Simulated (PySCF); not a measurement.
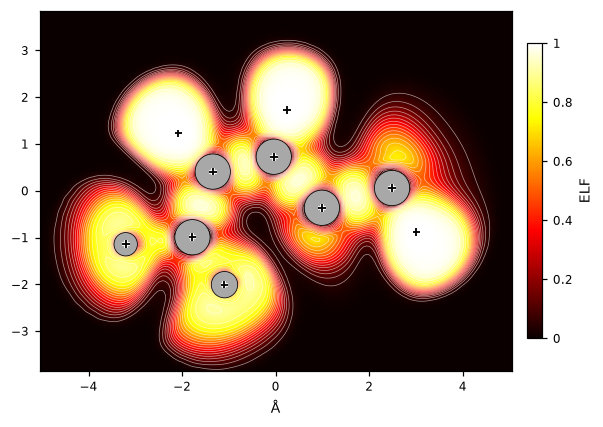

The ELF on a plane through atoms (crosses mark nuclei in the plane; grey discs cover the cores).

Method: PBE0/pcSseg-1, SCF density, gas phase, non-relativistic in PySCF 2.14.0.

Candidates:
A. C₄H₇Cl (SMILES C/C=C(/C)Cl)
B. C₅H₇FO (SMILES CC/C=C\C(=O)F)
C. C₄H₁₂SSi₂ (SMILES [SiH3]C1([SiH3])CCSC1)

Question: Which candidate gave the map?

Answer: Candidate B: C₅H₇FO on the plane of atoms C1, C2 and C3, which holds C, O, F and H. C–O (1.24 Å): the ELF peaks at about 0.85 between the atoms; a short, strongly polar bond. C–C (1.35 Å): the ELF peaks at about 0.95 between the atoms (localised, covalent bonding).

Timing: 3 timed runs behind this (PBE0/pcSseg-1 NMR shielding; inputs of 12 to 19 atoms) needed 21 to 71 s of wall time each, on one thread of Arm Neoverse N1. The hosts were shared, so the times are rough.
